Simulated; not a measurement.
**GeBrF₃ (charge +1): single-point calculation**

The run: single-point calculation of GeBrF₃, charge +1, multiplicity 3. Method and program: UKS revPBE0-d3bj/aug-cc-pVTZ.

The geometry comes from this level: PBE0-D4/def2-TZVP.

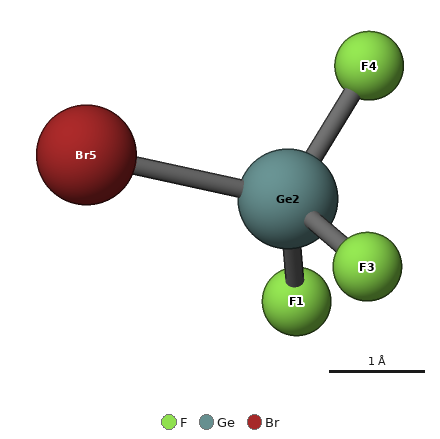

Figure 1. The input geometry (ball-and-stick view, seen at a tilt; atoms are numbered from 1 in the order of the input). Sticks mark near contacts.

The input
```yaml
crystal:
  periodic: [false, false, false]
  atoms:
    - {symbol: F, position_ang: [1.157451, -0.815639, 1.005995]}
    - {symbol: Ge, position_ang: [-0.018792, -0.062897, 0.035098]}
    - {symbol: F, position_ang: [-0.816710, -1.290060, -0.831040]}
    - {symbol: F, position_ang: [-1.161239, 0.638672, 1.081719]}
    - {symbol: Br, position_ang: [0.889190, 1.456323, -1.333272]}
basis:
  gaussian: {orbitals: aug-cc-pVTZ}
total_charge: 1
magnetization: {spin_polarized: true, initial_magnetization: 2}
hamiltonian: {xc: {name: revPBE0}, dispersion: d3bj}
```

Run as:
```bash
dft run in.yaml --threads 4 --pin off --events-out ev --progress --plain --max-ram 10444MiB
```

What the program printed
```
Error: a molecule whose nuclei and cores have a total charge of 94 cannot have a net charge of 1 together with 2 unpaired electrons
```

What the run reported

```csv
quantity,value
outcome,refused by the program
hardware,"4 threads of Arm Neoverse V1, 23 GiB of memory available, shared host"
```

What went wrong

The input was spoiled on purpose: the charge and multiplicity don't fit the number of electrons. The program refused the input: “a molecule whose nuclei and cores have a total charge of 94 cannot have a net charge of 1 together with 2 unpaired electrons”

The run behind this (5 atoms in its input) lasted 0.05 s of wall time on 4 threads of Arm Neoverse V1. The machine was shared with other jobs. The program was a development build.
